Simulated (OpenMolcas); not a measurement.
# A workflow on C2H3F3 (SMILES CC(F)(F)F)

We compute the energy (HF/ANO-S-MB), then the vertical excitations (CASSCF(8,8)/ANO-S-VDZ), then the excited states (CASPT2(8,8)/ANO-S-VDZ) of C2H3F3. 

The calculation is run with OpenMolcas 26.06.

## Step 1: The molecule

C2H3F3: 8 atoms, total charge 0, spin state singlet. As SMILES, `CC(F)(F)F`. Geometry: relaxed at PBE0-D4/def2-TZVP.

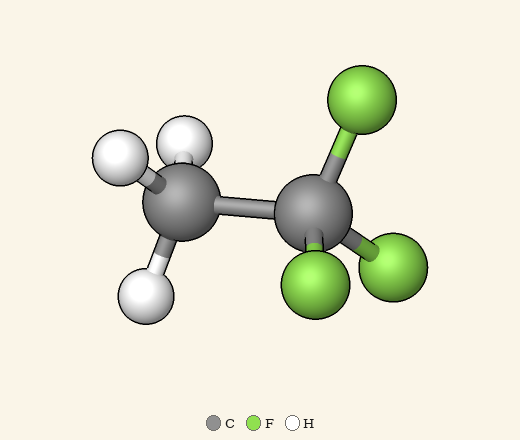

Viewed from a chosen angle; carbon grey, fluorine green, hydrogen white.

## Step 2: The energy at HF/ANO-S-MB (run 1)

File step1.input:

```
* C2H3F3 Hartree-Fock

&GATEWAY
  COORD
  8
  bohr
  C     -1.16293746    -0.26739625     0.89100587
  C      1.05371129     0.20768090    -0.80067696
  F      3.19892838    -0.72187538     0.17744528
  F      0.74681976    -0.86587251    -3.07590721
  F      1.42523144     2.68397801    -1.19033849
  H     -0.83450306     0.63457003     2.71156802
  H     -1.39461788    -2.29526135     1.15500061
  H     -2.85839974     0.51608420     0.02645617
  BASIS
  ANO-S-MB
  GROUP
  NoSym

&SEWARD

&SCF
  PRORBITALS
  1 1
```

The run is started by

```sh
$ export MOLCAS_MEM=1860
$ pymolcas step1.input > step1.log
```

What it wrote:

```text
--- Start Module: gateway ---
[...]
--- Stop Module: gateway /rc=_RC_ALL_IS_WELL_ ---
--- Start Module: seward ---
[...]
      Basis functions           28
--- Stop Module: seward /rc=_RC_ALL_IS_WELL_ ---
--- Start Module: scf ---
[...]
       Convergence after   9 Iterations
[...]
::    Total SCF energy                               -375.4078672698
[...]
      Total spin, S                                     0.0000000000
[...]
      Total electronic charge=   42.000000
      Total            charge=   -0.000000
[...]
      Dipole Moment (debye):
      Origin of the operator (angstrom)=    0.6021    0.1194   -0.4577
                   X= -1.8363E+00               Y= -3.9306E-01               Z=  1.4016E+00           Total=  2.3433E+00
      Quadrupole Moment (debye*angstrom):
[...]
--- Stop Module: scf /rc=_RC_ALL_IS_WELL_ ---
[...]
```

Run time: 2 s. Hardware: 1 thread of Arm Neoverse V1, shared host; peak memory 0.37 GiB.

## Step 3: The vertical excitations at CASSCF(8,8)/ANO-S-VDZ (3 states averaged) (run 2)

File step2.inp:

```
>>> EXPORT MOLCAS_PRINT=2

&GATEWAY
 COORD
 8
 bohr
 C     -1.16293746    -0.26739625     0.89100587
 C      1.05371129     0.20768090    -0.80067696
 F      3.19892838    -0.72187538     0.17744528
 F      0.74681976    -0.86587251    -3.07590721
 F      1.42523144     2.68397801    -1.19033849
 H     -0.83450306     0.63457003     2.71156802
 H     -1.39461788    -2.29526135     1.15500061
 H     -2.85839974     0.51608420     0.02645617
 BASIS = ANO-S-MB
 GROUP = NoSym

&SEWARD

&RASSCF
 FILEORB = $CurrDir/step1.ScfOrb
 SPIN = 1
 NACTEL = 8 0 0
 INACTIVE = 17
 RAS2 = 8
 CIROOT = 3 3 1
 ORBLISTING = Nothing
>>> COPY $Project.RunFile RUNFIL1
>>> COPY $Project.RasOrb INPORB

&GATEWAY
 COORD
 8
 bohr
 C     -1.16293746    -0.26739625     0.89100587
 C      1.05371129     0.20768090    -0.80067696
 F      3.19892838    -0.72187538     0.17744528
 F      0.74681976    -0.86587251    -3.07590721
 F      1.42523144     2.68397801    -1.19033849
 H     -0.83450306     0.63457003     2.71156802
 H     -1.39461788    -2.29526135     1.15500061
 H     -2.85839974     0.51608420     0.02645617
 BASIS = ANO-S-VDZ
 GROUP = NoSym

&SEWARD
>>> COPY $Project.RunFile RUNFIL2

&EXPBAS

&RASSCF
 FILEORB = $Project.ExpOrb
 SPIN = 1
 NACTEL = 8 0 0
 INACTIVE = 17
 RAS2 = 8
 CIROOT = 3 3 1
 ORBLISTING = Nothing
 ORBAPPEAR = Compact
```

The run is started by

```sh
$ export MOLCAS_MEM=1860
$ pymolcas step2.inp > step2.log
```

What it wrote:

```text
--- Start Module: gateway ---
[...]
--- Stop Module: gateway /rc=_RC_ALL_IS_WELL_ ---
[...]
      Basis functions           28
[...]
      Number of active orbitals                  8
[...]
      Spin quantum number                      0.0
[...]
      Active orbitals                            8
[...]
      Number of CSFs                          1764
[...]
      Number of root(s) required                 3
[...]
      Convergence after 72 iterations
[...]
      printout of CI-coefficients larger than  0.05 for root  1
      energy=    -375.452520
      conf/sym  11111111     Coeff  Weight
             1  22220000  -0.98068 0.96174
             6  22u2d000  -0.07141 0.00510
            15  u2220d00  -0.07434 0.00553
            58  22022000   0.05374 0.00289
            79  u2d2ud00   0.08071 0.00651
           110  02220200   0.05849 0.00342
[...]
      Natural orbitals and occupation numbers for root  1
      sym 1:   1.972924   1.995308   1.978813   1.996389   0.030051   0.024544   0.000243   0.001729
      Natural orbitals and occupation numbers for root  2
      sym 1:   1.974171   1.268399   1.981813   1.725118   0.286488   0.761406   0.000782   0.001823
      Natural orbitals and occupation numbers for root  3
      sym 1:   1.973989   1.397749   1.980585   1.597331   0.627503   0.418191   0.001794   0.002856
      ************************************************************************************************************************
      *                                                    Final results                                                     *
[...]
::    RASSCF root number  1 Total energy:   -375.45251998
::    RASSCF root number  2 Total energy:   -374.96654112
::    RASSCF root number  3 Total energy:   -374.96559162
[...]
      Basis functions           51
[...]
--- Start Module: expbas ---
[...]
--- Stop Module: expbas /rc=_RC_ALL_IS_WELL_ ---
--- Start Module: rasscf ---
[...]
 ###    WARNING: Large orbital rotation.                                     ###
 ###############################################################################
      Molecular orbital  24 of symmetry 1 MO space 2  weight is    0.466332
[...]
      Convergence after 35 iterations
[...]
      Natural orbitals and occupation numbers for root  1
      sym 1:   1.970171   1.988606   1.974278   1.993438   0.033450   0.027344   0.000051   0.012661
      Natural orbitals and occupation numbers for root  2
      sym 1:   1.960429   1.943245   1.979094   1.032041   0.045447   0.034466   0.996042   0.009235
      Natural orbitals and occupation numbers for root  3
      sym 1:   1.966035   1.027813   1.969077   1.947048   0.045629   0.033655   0.997774   0.012970
      ************************************************************************************************************************
      *                                                    Final results                                                     *
[...]
::    RASSCF root number  1 Total energy:   -375.80879935
::    RASSCF root number  2 Total energy:   -375.32071900
::    RASSCF root number  3 Total energy:   -375.32037417
[...]
      Total electronic charge=   42.000000
      Total            charge=   -0.000000
[...]
      Dipole Moment (debye):
      Origin of the operator (angstrom)=    0.6021    0.1194   -0.4577
                   X=  1.3270E+00               Y=  2.3487E-01               Z= -4.9402E-01           Total=  1.4353E+00
      Quadrupole Moment (debye*angstrom):
[...]
--- Stop Module: rasscf /rc=_RC_ALL_IS_WELL_ ---
[...]
```

It took 15 s on 1 thread of Arm Neoverse V1, shared host; peak memory 0.38 GiB.

The roots found:

| excited state | energy (eV) |
| --- | --- |
| 1 | 13.281 |
| 2 | 13.291 |

## Step 4: The excited states at CASPT2(8,8)/ANO-S-VDZ (ipea shift 0.25 Eh, pt2 variant MS, 3 states averaged) (run 3)

File step3.inp:

```
&GATEWAY
  Coord
  8
  bohr
  C     -1.16293746    -0.26739625     0.89100587
  C      1.05371129     0.20768090    -0.80067696
  F      3.19892838    -0.72187538     0.17744528
  F      0.74681976    -0.86587251    -3.07590721
  F      1.42523144     2.68397801    -1.19033849
  H     -0.83450306     0.63457003     2.71156802
  H     -1.39461788    -2.29526135     1.15500061
  H     -2.85839974     0.51608420     0.02645617
  Basis
  ANO-S-VDZ
  Group
  NoSym

&SEWARD

&RASSCF
  FileOrb
  $CurrDir/step2.RasOrb
  Spin
  1
  Nactel
  8 0 0
  Inactive
  17
  Ras2
  8
  CIRoot
  3 3 1
  OrbListing
  Nothing
  OrbAppear
  Compact

&CASPT2
  Multistate
  all
  Imaginary
  0.2

&RASSI
  NrOfJobIphs
  1 all
  IphNames
  JOBMIX
  EJob
```

The run is started by

```sh
$ export MOLCAS_MEM=1860
$ pymolcas step3.inp > step3.log
```

What it wrote:

```text
--- Start Module: gateway ---
[...]
--- Stop Module: gateway /rc=_RC_ALL_IS_WELL_ ---
[...]
      Basis functions           51
[...]
      Number of active orbitals                  8
[...]
      Spin quantum number                      0.0
[...]
      Active orbitals                            8
[...]
      Number of CSFs                          1764
[...]
      Number of root(s) required                 3
[...]
      Convergence after 31 iterations
[...]
      printout of CI-coefficients larger than  0.05 for root  1
      energy=    -375.809893
      conf/sym  11111111     Coeff  Weight
             1  22220000   0.97739 0.95530
             5  222u000d   0.05623 0.00316
            15  u2220d00   0.05740 0.00330
            58  22022000  -0.05561 0.00309
            79  u2d2ud00  -0.07454 0.00556
           110  02220200  -0.05856 0.00343
[...]
      Natural orbitals and occupation numbers for root  1
      sym 1:   1.970007   1.995862   1.974386   1.986157   0.033324   0.027155   0.000054   0.013054
      Natural orbitals and occupation numbers for root  2
      sym 1:   1.952323   1.020415   1.979993   1.966528   0.040803   0.030758   0.998919   0.010260
      Natural orbitals and occupation numbers for root  3
      sym 1:   1.954307   1.972421   1.975037   1.023801   0.042457   0.029794   0.993057   0.009126
      ************************************************************************************************************************
      *                                                    Final results                                                     *
[...]
::    RASSCF root number  1 Total energy:   -375.80989263
::    RASSCF root number  2 Total energy:   -375.32296617
[...]
      Total electronic charge=   42.000000
      Total            charge=   -0.000000
[...]
      Dipole Moment (debye):
      Origin of the operator (angstrom)=    0.6021    0.1194   -0.4577
                   X=  1.9407E+00               Y= -8.6280E-01               Z= -4.9004E-02           Total=  2.1244E+00
      Quadrupole Moment (debye*angstrom):
[...]
--- Start Module: caspt2 ---
[...]
::    MS-CASPT2 Root  3     Total energy:   -375.76557619
[...]
--- Stop Module: caspt2 /rc=_RC_ALL_IS_WELL_ ---
[...]
--- Start Module: rassi ---
[...]
 ###    WARNING: EJOB used when HEFF is available, possible                  ###
 ###    extra interaction between states is ignored!                         ###
 ###############################################################################
[...]
::    RASSI State    1     Total energy:    -376.24971618604604
::    RASSI State    2     Total energy:    -375.78127271245296
::    RASSI State    3     Total energy:    -375.76557619201651
[...]
  SPIN-FREE ENERGIES:
  (Shifted by EMIN (a.u.) =       -376.2497161860)
 SF State       Relative EMIN(au)   Rel lowest level(eV)    D:o, cm**(-1)
     1             0.0000000000        0.0000000000              0.0000
     2             0.4684434736       12.7469962944         102811.4587
     3             0.4841399940       13.1741203747         106256.4467
[...]
--- Stop Module: rassi /rc=_RC_ALL_IS_WELL_ ---
[...]
```

Wall time 12 s (1 thread of Arm Neoverse V1, shared host); peak memory 0.38 GiB.

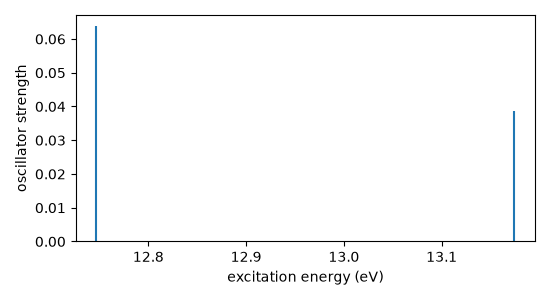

Vertical excitations as sticks.

The roots found:

| excited state | energy (eV) | strength |
| --- | --- | --- |
| 1 | 12.747 | 0.0639 |
| 2 | 13.174 | 0.0388 |

## Step 5: What came out

```
                                                                       quantity          value
                                               run 1, HF/ANO-S-MB: total energy  -375.40787 Eh
                                              run 1, HF/ANO-S-MB: dipole moment         2.34 D
                                                run 1, HF/ANO-S-MB: HOMO energy      -17.06 eV
                                                run 1, HF/ANO-S-MB: LUMO energy        8.32 eV
                                              run 1, HF/ANO-S-MB: HOMO–LUMO gap       25.38 eV
                  run 2, CASSCF(8,8)/ANO-S-VDZ: energy of the lowest of 3 roots  -375.80880 Eh
                   run 2, CASSCF(8,8)/ANO-S-VDZ: dipole moment (CASSCF density)         3.75 D
run 2, CASSCF(8,8)/ANO-S-VDZ: lowest excitation energy within this active space       13.28 eV
                  run 3, CASPT2(8,8)/ANO-S-VDZ: energy of the lowest of 3 roots  -376.24972 Eh
                   run 3, CASPT2(8,8)/ANO-S-VDZ: dipole moment (CASSCF density)         3.74 D
run 3, CASPT2(8,8)/ANO-S-VDZ: lowest excitation energy within this active space       12.75 eV
```

In words: Mulliken charges (run 1, HF/ANO-S-MB) run from -0.73 on C1 to +0.84 on C2. The basis has no diffuse functions, so Rydberg states are missing or pushed up, and the true lowest state may lie lower. The brightest of the 2 transitions from the ground state lies at 12.75 eV (97 nm, f = 0.064).
